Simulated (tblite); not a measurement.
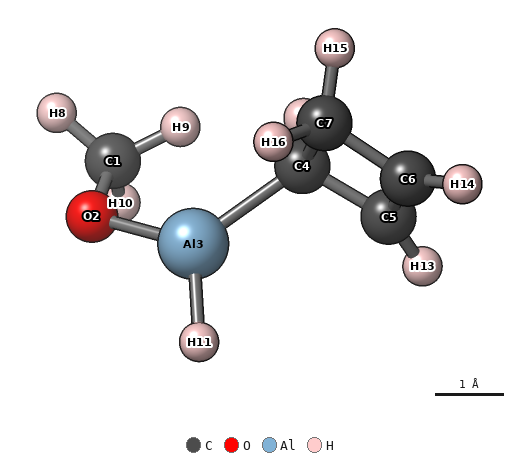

Figure 1. The input geometry (ball-and-stick view, seen at an oblique angle; atoms are numbered from 1 in the order of the input). Sticks mark near contacts.

## Geometry relaxation, with input and output: C$_{5}$H$_{9}$AlO (part 1 of 2)

C$_{5}$H$_{9}$AlO, computed with GFN2-xTB geometry optimisation, gas phase (tblite 0.8.0).

Log
```
step      E/eV     max force
  0    -554.44515    2.500
  1    -554.69454    1.656
  2    -554.80879    0.825
  3    -554.84418    0.715
  4    -554.87097    0.615
  5    -554.88889    0.420
  6    -554.91560    0.507
  7    -554.94078    0.481
  8    -554.95774    0.325
  9    -554.97934    0.375
 10    -555.00223    0.475
 11    -555.03180    0.580
 12    -555.06663    0.493
 13    -555.10104    0.549
 14    -555.13108    0.633
 15    -555.16121    0.597
 16    -555.18789    0.497
 17    -555.21102    0.395
 18    -555.22988    0.430
 19    -555.25054    0.401
 20    -555.27028    0.347
 21    -555.29294    0.371
 22    -555.30734    0.433
 23    -555.32808    0.369
 24    -555.34333    0.324
 25    -555.35792    0.331
 26    -555.37003    0.311
 27    -555.38116    0.298
 28    -555.39228    0.325
 29    -555.40500    0.286
 30    -555.41725    0.292
 31    -555.42659    0.251
 32    -555.43695    0.247
 33    -555.44690    0.228
 34    -555.45478    0.183
 35    -555.45956    0.166
 36    -555.46334    0.187
 37    -555.46807    0.199
 38    -555.47447    0.269
 39    -555.48097    0.243
 40    -555.48551    0.146
 41    -555.48827    0.111
 42    -555.49044    0.112
 43    -555.49264    0.116
 44    -555.49449    0.095
 45    -555.49605    0.094
 46    -555.49783    0.122
 47    -555.50027    0.180
 48    -555.50275    0.167
 49    -555.50420    0.089
 50    -555.50503    0.087
 51    -555.50564    0.072
 52    -555.50691    0.071
 53    -555.50790    0.075
 54    -555.50905    0.078
 55    -555.50994    0.086
 56    -555.51111    0.106
 57    -555.51290    0.125
 58    -555.51548    0.130
 59    -555.51817    0.137
 60    -555.52060    0.130
 61    -555.52289    0.115
 62    -555.52524    0.118
 63    -555.52780    0.106
 64    -555.53007    0.105
 65    -555.53200    0.103
 66    -555.53404    0.107
 67    -555.53653    0.111
 68    -555.53931    0.114
 69    -555.54185    0.108
 70    -555.54133    0.241
 71    -555.54508    0.128
 72    -555.54614    0.089
 73    -555.54812    0.082
 74    -555.54890    0.093
 75    -555.55009    0.130
 76    -555.55201    0.103
 77    -555.55291    0.063
 78    -555.55372    0.067
 79    -555.55453    0.064
 80    -555.55508    0.061
 81    -555.55558    0.059
 82    -555.55618    0.041
 83    -555.55649    0.039
 84    -555.55681    0.034
 85    -555.55706    0.041
 86    -555.55726    0.030
 87    -555.55740    0.023
 88    -555.55753    0.028
 89    -555.55764    0.020
 90    -555.55775    0.021
 91    -555.55782    0.021
 92    -555.55788    0.016
 93    -555.55793    0.014
 94    -555.55798    0.013
 95    -555.55801    0.012
 96    -555.55802    0.008
```

Trajectory as extended XYZ (Å, eV, eV/Å), 30 of the 97 frames kept, from step=0 to step=96
```
16
Properties=species:S:1:pos:R:3:forces:R:3 step=0 energy=-554.44515
C     2.8937   -0.0692    0.5605    0.1530  -0.3800   0.3460
O     2.4667    0.3699   -0.7076   -2.3550  -0.4360  -0.1190
Al    0.6790    0.0680   -0.9474    1.9460   0.0600  -1.0380
C    -0.5935   -0.0820    0.5663    1.9170  -1.5180   0.5220
C    -1.7085   -1.0325    0.3251   -0.9960   0.0590  -0.1250
C    -2.6377   -0.0577    0.3779    0.0220  -0.6880  -0.0630
C    -1.6248    0.9936    0.6401   -0.7920   1.8790   0.6120
H     3.6665    0.6278    0.9309   -0.4470  -0.2320   0.0870
H     2.0259   -0.1907    1.2659    0.8500   0.3800  -0.1850
H     3.3333   -1.0776    0.4777    0.1000   0.2490  -0.0520
H     0.1947   -0.3440   -2.4054    0.2150   0.2760   0.5720
H    -0.0788   -0.2786    1.5366   -0.2380   0.0530  -0.1790
H    -1.7558   -2.1027    0.1546    0.0480   0.2680   0.0820
H    -3.7112   -0.0154    0.2787    0.1250  -0.0260  -0.0640
H    -1.6724    1.4728    1.6522   -0.1640  -0.0090  -0.9580
H    -1.4846    1.7274   -0.1825   -0.3840   0.0660   0.5620
16
Properties=species:S:1:pos:R:3:forces:R:3 step=3 energy=-554.84418
C     2.8956   -0.0810    0.5623    0.0230  -0.0240  -0.1180
O     2.3689    0.3428   -0.6949    0.1350  -0.1900   0.3830
Al    0.7482    0.0646   -0.9960   -0.6620  -0.2240  -0.1520
C    -0.5501   -0.1239    0.5649   -0.0710   0.1660  -0.1550
C    -1.7261   -1.0285    0.3240    0.3520  -0.3620  -0.0120
C    -2.6349   -0.0640    0.3800   -0.2670   0.2530   0.0310
C    -1.6349    1.0160    0.6470    0.3620  -0.2630  -0.0900
H     3.6452    0.6201    0.9323   -0.0750   0.0920  -0.1100
H     2.0676   -0.1721    1.2661    0.2220   0.0790   0.3320
H     3.3424   -1.0700    0.4713    0.1630  -0.0350  -0.1520
H     0.2093   -0.3276   -2.3777    0.1710   0.1580  -0.0020
H    -0.0827   -0.2833    1.5467   -0.0290  -0.1210   0.0260
H    -1.7571   -2.0945    0.1573   -0.0840   0.0680   0.0220
H    -3.7078   -0.0181    0.2742    0.1050  -0.0260  -0.0410
H    -1.6846    1.4868    1.6251   -0.1210   0.1990  -0.0830
H    -1.5065    1.7415   -0.1591   -0.2250   0.2300   0.1210
16
Properties=species:S:1:pos:R:3:forces:R:3 step=7 energy=-554.94078
C     2.9076   -0.0973    0.5714    0.0170   0.0770   0.0540
O     2.3098    0.2932   -0.6501   -0.2610  -0.1590   0.0580
Al    0.6878    0.0307   -1.0068    0.3190   0.0430   0.0610
C    -0.5423   -0.1250    0.5545   -0.1620  -0.0480   0.0990
C    -1.7145   -1.0356    0.3230   -0.0670  -0.0850  -0.0160
C    -2.6210   -0.0646    0.3834   -0.1640   0.1150  -0.0630
C    -1.6094    1.0106    0.6390   -0.4430   0.1870  -0.0030
H     3.6347    0.6425    0.9041    0.1750   0.0700  -0.1940
H     2.1344   -0.1593    1.3415    0.1760  -0.2090   0.1340
H     3.3824   -1.0725    0.4416    0.0600   0.0940   0.0980
H     0.2396   -0.2939   -2.4048   -0.0290   0.0490  -0.2870
H    -0.0889   -0.3077    1.5378    0.1180  -0.0060   0.0030
H    -1.7733   -2.0987    0.1612    0.0120  -0.0040   0.0280
H    -3.6931   -0.0212    0.2636    0.1060   0.0100  -0.0060
H    -1.7056    1.5208    1.5937    0.0750  -0.0740   0.1930
H    -1.5558    1.7869   -0.1296    0.0670  -0.0610  -0.1590
16
Properties=species:S:1:pos:R:3:forces:R:3 step=10 energy=-555.00223
C     2.9264   -0.1012    0.5924    0.1380   0.0510  -0.0330
O     2.2432    0.2306   -0.5999    0.2070  -0.0740   0.3090
Al    0.6566    0.0055   -1.0093   -0.1530   0.0060  -0.4190
C    -0.5633   -0.1231    0.5605   -0.1040   0.1300  -0.1380
C    -1.7245   -1.0404    0.3226   -0.1600   0.1750   0.1060
C    -2.6234   -0.0613    0.3758   -0.1690  -0.0150  -0.0110
C    -1.6410    1.0299    0.6363    0.1830  -0.2400   0.0620
H     3.6540    0.6739    0.8464    0.0520  -0.0200  -0.1580
H     2.2186   -0.1829    1.4277    0.2200  -0.1130  -0.1080
H     3.4269   -1.0595    0.4329    0.0870   0.0930   0.1950
H     0.2619   -0.2569   -2.4721    0.0500   0.0960   0.1690
H    -0.0779   -0.3270    1.5249    0.0470   0.1310   0.0140
H    -1.7857   -2.1057    0.1687    0.0210   0.0730   0.0340
H    -3.6799   -0.0209    0.2512   -0.4630   0.0250  -0.1030
H    -1.7128    1.5350    1.5959   -0.0370  -0.1110   0.1620
H    -1.5867    1.8132   -0.1305    0.0830  -0.2070  -0.0810
16
Properties=species:S:1:pos:R:3:forces:R:3 step=13 energy=-555.10104
C     2.9863   -0.1002    0.6275    0.1680  -0.1410  -0.0510
O     2.1387    0.1072   -0.4686    0.0410  -0.0170   0.0960
Al    0.6114   -0.0269   -1.0725    0.0070   0.0950   0.3850
C    -0.6099   -0.1114    0.5508    0.0490  -0.0770  -0.1790
C    -1.7715   -1.0279    0.3391   -0.0820   0.0670   0.0300
C    -2.6750   -0.0492    0.3636   -0.1320  -0.0140   0.2040
C    -1.6837    1.0381    0.6444    0.1690  -0.1110  -0.0220
H     3.6991    0.7246    0.7203   -0.1450  -0.0140   0.0830
H     2.4072   -0.2419    1.5505    0.1600   0.3060  -0.1710
H     3.5263   -1.0244    0.4572    0.3520  -0.2110  -0.0130
H     0.3043   -0.1777   -2.5646   -0.0100   0.0410   0.0990
H    -0.0526   -0.3288    1.4937   -0.1920   0.2830  -0.4290
H    -1.8031   -2.0980    0.1894   -0.0970   0.1390   0.0390
H    -3.7347   -0.0149    0.2115   -0.2100   0.0550  -0.0570
H    -1.7304    1.5299    1.6245   -0.1130  -0.1870  -0.2670
H    -1.6199    1.8105   -0.1433    0.0340  -0.2150   0.2540
16
Properties=species:S:1:pos:R:3:forces:R:3 step=17 energy=-555.21102
C     3.0714   -0.1296    0.6376   -0.0060   0.0860   0.0060
O     2.0700   -0.0052   -0.3386    0.3560  -0.1590   0.0610
Al    0.5938   -0.0374   -1.0652    0.2670  -0.0040  -0.0640
C    -0.6618   -0.1154    0.5004   -0.2430   0.0300   0.0230
C    -1.8338   -1.0144    0.3528   -0.1150  -0.1810  -0.1060
C    -2.7446   -0.0412    0.3881   -0.0110  -0.0560  -0.1060
C    -1.7131    1.0189    0.6406   -0.3390   0.1000  -0.1220
H     3.7101    0.7609    0.6315   -0.0240  -0.1410  -0.0150
H     2.5967   -0.2282    1.6205    0.1290   0.0870  -0.0760
H     3.6745   -1.0268    0.4704    0.0060   0.1040  -0.1460
H     0.3403   -0.0994   -2.5991    0.0270   0.0510   0.3470
H    -0.0581   -0.2786    1.4017    0.0570  -0.0370   0.0640
H    -1.8445   -2.0757    0.2134   -0.2240  -0.2720  -0.0150
H    -3.8049    0.0031    0.1782    0.1720   0.0500   0.1980
H    -1.7641    1.4933    1.6135    0.0240   0.0290   0.1730
H    -1.6394    1.7844   -0.1223   -0.0770   0.3130  -0.2230
16
Properties=species:S:1:pos:R:3:forces:R:3 step=20 energy=-555.27028
C     3.1190   -0.1433    0.6442   -0.0530   0.1430  -0.0070
O     2.0705   -0.0725   -0.2884    0.3280  -0.0750   0.0610
Al    0.6116   -0.0422   -1.0489    0.0730  -0.0660   0.0250
C    -0.7075   -0.1158    0.4768    0.1730   0.0610   0.0000
C    -1.8735   -1.0289    0.3462    0.0300   0.0520  -0.0010
C    -2.7737   -0.0461    0.3893   -0.0050  -0.0160  -0.1700
C    -1.7601    1.0255    0.6251    0.2260   0.0030  -0.0290
H     3.7190    0.7702    0.5921    0.0660  -0.1040  -0.0710
H     2.6930   -0.2082    1.6536    0.1310  -0.0820  -0.1470
H     3.7485   -1.0204    0.4570   -0.0850   0.1410  -0.0240
H     0.3600   -0.0583   -2.5782    0.0800   0.0430   0.2530
H    -0.0604   -0.2581    1.3587   -0.1600  -0.0800   0.0600
H    -1.8934   -2.0963    0.2228   -0.1830  -0.0670   0.0010
H    -3.8205    0.0177    0.1868   -0.3280  -0.0130   0.1130
H    -1.7788    1.4776    1.6173   -0.0550   0.0030  -0.0700
H    -1.6613    1.8079   -0.1311   -0.2390   0.0560   0.0060
16
Properties=species:S:1:pos:R:3:forces:R:3 step=23 energy=-555.32808
C     3.1820   -0.1472    0.6481    0.1150   0.0060  -0.0750
O     2.0988   -0.1618   -0.2350   -0.0400   0.1710  -0.0840
Al    0.6492   -0.0610   -1.0143    0.0280  -0.1170   0.2670
C    -0.7369   -0.1150    0.4400   -0.0490  -0.1240   0.0190
C    -1.9168   -1.0384    0.3356   -0.0400   0.1180  -0.0710
C    -2.8124   -0.0478    0.3662   -0.0540   0.1350  -0.0110
C    -1.7862    1.0277    0.5973   -0.1250  -0.0590  -0.0560
H     3.7479    0.7767    0.5346    0.0940   0.0800  -0.0860
H     2.8264   -0.1953    1.6804    0.0080  -0.1110  -0.0500
H     3.8322   -0.9962    0.4373    0.0790  -0.0600   0.0680
H     0.4006    0.0005   -2.5131    0.1190   0.0300  -0.1130
H    -0.0913   -0.2476    1.3233   -0.1900  -0.1110   0.1750
H    -1.9826   -2.1193    0.2351    0.0120   0.3680   0.0180
H    -3.8813    0.0306    0.2192    0.1580  -0.0980   0.1070
H    -1.8077    1.4597    1.6032   -0.0200  -0.0580  -0.1650
H    -1.7295    1.8432   -0.1344   -0.0960  -0.1690   0.0560
16
Properties=species:S:1:pos:R:3:forces:R:3 step=26 energy=-555.37003
C     3.2483   -0.1454    0.6407    0.0910  -0.0470  -0.0450
O     2.1330   -0.2045   -0.2012    0.0250   0.1700   0.0220
Al    0.6774   -0.0899   -0.9575   -0.0990  -0.0080  -0.2320
C    -0.7681   -0.1247    0.4170   -0.1290   0.0450   0.1250
C    -1.9609   -1.0244    0.3190   -0.0870  -0.0210  -0.0490
C    -2.8520   -0.0349    0.3466   -0.0160  -0.0410   0.1370
C    -1.8176    1.0210    0.5701   -0.0780   0.0850   0.0260
H     3.7874    0.7900    0.4761    0.0260  -0.0160   0.0320
H     2.9330   -0.2035    1.6862    0.0120   0.0560  -0.0600
H     3.9099   -0.9850    0.4340    0.1260  -0.0850  -0.0530
H     0.4513    0.0494   -2.4708    0.1780  -0.0230   0.0740
H    -0.1477   -0.2540    1.3205   -0.1970  -0.1280   0.2040
H    -2.0519   -2.0922    0.2459    0.0550  -0.1120  -0.0670
H    -3.9229    0.0282    0.2590    0.0220  -0.0160  -0.0050
H    -1.8331    1.4344    1.5752   -0.0100   0.0820   0.1070
H    -1.7936    1.8443   -0.1373    0.0820   0.0600  -0.2170
16
Properties=species:S:1:pos:R:3:forces:R:3 step=30 energy=-555.41725
C     3.3094   -0.1484    0.6178   -0.1000   0.0620  -0.0360
O     2.1719   -0.1762   -0.2060    0.0330  -0.0900   0.0110
Al    0.6881   -0.1102   -0.9268    0.0510   0.1380   0.2520
C    -0.8015   -0.1258    0.4307    0.0440  -0.0630  -0.0440
C    -2.0000   -1.0191    0.2953    0.0130  -0.0430   0.0940
C    -2.8834   -0.0276    0.3560   -0.0560  -0.0300   0.0060
C    -1.8491    1.0355    0.5569    0.0270  -0.0880   0.0730
H     3.8381    0.7946    0.4521    0.0860  -0.1180   0.0470
H     2.9886   -0.2037    1.6616    0.1030   0.0380  -0.0240
H     3.9758   -0.9948    0.4164   -0.1170   0.1140  -0.1310
H     0.5315    0.0672   -2.4276    0.0730  -0.0490  -0.1130
H    -0.2565   -0.2983    1.3813   -0.1160   0.0320  -0.0430
H    -2.0889   -2.0901    0.2318    0.0280  -0.0210  -0.0910
H    -3.9539    0.0186    0.2993   -0.1130   0.0650  -0.0490
H    -1.8537    1.4435    1.5672   -0.0430   0.2210  -0.0730
H    -1.8241    1.8435   -0.1825    0.0870  -0.1690   0.1200
16
Properties=species:S:1:pos:R:3:forces:R:3 step=33 energy=-555.44690
C     3.3617   -0.1497    0.5973    0.0110   0.0460   0.0520
O     2.2045   -0.1862   -0.1917   -0.0060  -0.0130   0.0270
Al    0.7040   -0.1008   -0.8732    0.0180   0.0840  -0.0530
C    -0.8372   -0.1347    0.4278   -0.1470  -0.1120   0.1330
C    -2.0442   -1.0242    0.2909   -0.0750   0.0040  -0.0470
C    -2.9277   -0.0299    0.3696    0.0100   0.0040  -0.0410
C    -1.8777    1.0311    0.5560   -0.1310  -0.1000   0.0090
H     3.8948    0.7866    0.4296    0.0650   0.0390  -0.0890
H     3.0761   -0.1894    1.6487    0.0530  -0.0660   0.0790
H     4.0337   -0.9867    0.3800   -0.1630   0.0270  -0.1080
H     0.6111    0.0840   -2.3962    0.0330  -0.0550   0.1240
H    -0.3571   -0.3156    1.4058    0.1340   0.0010   0.0360
H    -2.1255   -2.0990    0.2085   -0.0090   0.1350  -0.0630
H    -4.0077    0.0275    0.3204    0.2210   0.0210   0.0000
H    -1.8818    1.4784    1.5522   -0.0120   0.0980  -0.1150
H    -1.8344    1.8177   -0.2023   -0.0040  -0.1120   0.0560
16
Properties=species:S:1:pos:R:3:forces:R:3 step=36 energy=-555.46334
C     3.3758   -0.1418    0.5933    0.0370  -0.0130  -0.0150
O     2.2111   -0.1837   -0.1839   -0.0390   0.1440   0.1120
Al    0.7060   -0.0879   -0.8539   -0.0520  -0.0080   0.0650
C    -0.8556   -0.1483    0.4463    0.0610   0.0500   0.0300
C    -2.0624   -1.0271    0.2863    0.0310   0.0020  -0.0260
C    -2.9401   -0.0312    0.3711    0.0180  -0.0010   0.0170
C    -1.8938    1.0226    0.5619    0.0690   0.0390   0.0010
H     3.9259    0.7848    0.4136   -0.0650   0.0360  -0.0450
H     3.1140   -0.1940    1.6523    0.0420  -0.0090  -0.0140
H     4.0293   -0.9797    0.3475   -0.0170  -0.0980  -0.0490
H     0.6515    0.0797   -2.3789   -0.0200  -0.0290   0.1100
H    -0.3884   -0.3322    1.4301    0.1280  -0.0070   0.0090
H    -2.1361   -2.0947    0.1856   -0.0680  -0.0630  -0.0720
H    -4.0110    0.0330    0.3255   -0.0780   0.0230  -0.0360
H    -1.8958    1.5163    1.5336   -0.0380  -0.0280   0.0330
H    -1.8380    1.7931   -0.2069   -0.0090  -0.0370  -0.1200
16
Properties=species:S:1:pos:R:3:forces:R:3 step=40 energy=-555.48551
C     3.4155   -0.1378    0.5824   -0.1000   0.0150  -0.0440
O     2.2070   -0.1449   -0.1285   -0.0140   0.0540   0.0920
Al    0.7019   -0.0702   -0.7962    0.0190  -0.0580   0.1010
C    -0.8756   -0.1599    0.4745    0.0310  -0.0110  -0.0560
C    -2.0878   -1.0313    0.2752    0.0420  -0.0080   0.1020
C    -2.9618   -0.0322    0.3773    0.0200   0.0060  -0.0320
C    -1.9090    1.0162    0.5668   -0.0040   0.0210  -0.0290
H     3.9542    0.7919    0.3707    0.0120  -0.1250   0.0490
H     3.2020   -0.1997    1.6541    0.1210   0.0170  -0.0790
H     4.0275   -0.9955    0.2865   -0.0240   0.0850   0.0070
H     0.7011    0.0707   -2.3131   -0.0820   0.0080  -0.0380
H    -0.3921   -0.3475    1.4537   -0.0940  -0.0140  -0.0310
H    -2.1804   -2.0962    0.1320    0.0040   0.0530  -0.0130
H    -4.0345    0.0504    0.3211    0.0420  -0.0290  -0.0460
H    -1.9294    1.5538    1.5139    0.0180  -0.0350   0.0310
H    -1.8462    1.7411   -0.2468    0.0100   0.0220  -0.0150
16
Properties=species:S:1:pos:R:3:forces:R:3 step=43 energy=-555.49264
C     3.4285   -0.1377    0.5767    0.0410   0.0090   0.0460
O     2.2000   -0.1398   -0.0898    0.0260   0.0020   0.0540
Al    0.7031   -0.0765   -0.7694   -0.0030   0.0000  -0.1160
C    -0.8840   -0.1637    0.4715   -0.0750   0.0130   0.0530
C    -2.0982   -1.0319    0.2819   -0.0430   0.0090  -0.0500
C    -2.9710   -0.0311    0.3740    0.0220   0.0080  -0.0090
C    -1.9165    1.0164    0.5613   -0.0050  -0.0060  -0.0160
H     3.9678    0.7846    0.3531    0.0310   0.0130  -0.0080
H     3.2635   -0.1986    1.6543    0.0290   0.0060   0.0180
H     4.0394   -0.9897    0.2683   -0.0540  -0.0070  -0.0620
H     0.7096    0.0790   -2.2931   -0.0760  -0.0120   0.0540
H    -0.4074   -0.3516    1.4519   -0.0570  -0.0040   0.0460
H    -2.2022   -2.0913    0.1186    0.0390  -0.0150   0.0330
H    -4.0438    0.0524    0.3150    0.0560  -0.0280  -0.0350
H    -1.9404    1.5552    1.5093    0.0430  -0.0300  -0.0330
H    -1.8558    1.7331   -0.2599    0.0260   0.0420   0.0250
16
Properties=species:S:1:pos:R:3:forces:R:3 step=46 energy=-555.49783
C     3.4332   -0.1341    0.5779    0.0540  -0.0070  -0.0150
O     2.1863   -0.1245   -0.0537   -0.0190   0.0070  -0.0070
Al    0.6990   -0.0797   -0.7628    0.0350   0.0260   0.1140
C    -0.8901   -0.1667    0.4823    0.0700  -0.0160  -0.0280
C    -2.1020   -1.0330    0.2819    0.0290   0.0010  -0.0720
C    -2.9693   -0.0292    0.3695   -0.0430  -0.0050  -0.0330
C    -1.9173    1.0173    0.5587    0.0230  -0.0090  -0.0040
H     3.9803    0.7797    0.3428    0.0030   0.0690  -0.0190
H     3.3065   -0.2004    1.6592   -0.0180  -0.0020   0.0430
H     4.0242   -0.9872    0.2406   -0.0150  -0.0630  -0.0390
H     0.7010    0.0758   -2.2796   -0.0670  -0.0120  -0.0400
H    -0.4224   -0.3609    1.4651   -0.0410   0.0290   0.0410
H    -2.2045   -2.0900    0.1078    0.0230  -0.0360   0.0550
H    -4.0375    0.0495    0.2983   -0.1010   0.0150  -0.0340
H    -1.9410    1.5619    1.5019    0.0230  -0.0130   0.0040
H    -1.8539    1.7303   -0.2664    0.0440   0.0150   0.0340
16
Properties=species:S:1:pos:R:3:forces:R:3 step=50 energy=-555.50503
C     3.4514   -0.1295    0.5752    0.0030   0.0040  -0.0220
O     2.1849   -0.0958   -0.0142   -0.0600   0.0090  -0.0620
Al    0.7039   -0.0746   -0.7322   -0.0490   0.0430  -0.0160
C    -0.8931   -0.1722    0.4912   -0.0200  -0.0140   0.0290
C    -2.1058   -1.0323    0.2667    0.0020  -0.0190   0.0250
C    -2.9755   -0.0285    0.3529    0.0260  -0.0060  -0.0630
C    -1.9169    1.0141    0.5518   -0.0090  -0.0040   0.0070
H     4.0010    0.7821    0.3309    0.0220  -0.0110  -0.0190
H     3.3528   -0.2019    1.6599    0.0270  -0.0270   0.0170
H     4.0007   -0.9955    0.2013    0.0730   0.0090   0.0390
H     0.6658    0.0651   -2.2582   -0.0150  -0.0140   0.0450
H    -0.4600   -0.3622    1.4907   -0.0030  -0.0060   0.0060
H    -2.2012   -2.0936    0.1096   -0.0070   0.0000   0.0140
H    -4.0471    0.0478    0.2714    0.0470   0.0280  -0.0240
H    -1.9332    1.5568    1.4960   -0.0490   0.0010   0.0100
H    -1.8352    1.7291   -0.2695    0.0140   0.0090   0.0130
```

Timing: the GFN2-xTB geometry optimisation behind this (16 atoms in its input) took 0.52 s of wall time on one thread of Arm Neoverse V2, with a peak memory of 0.18 GiB. The host was shared with other jobs.
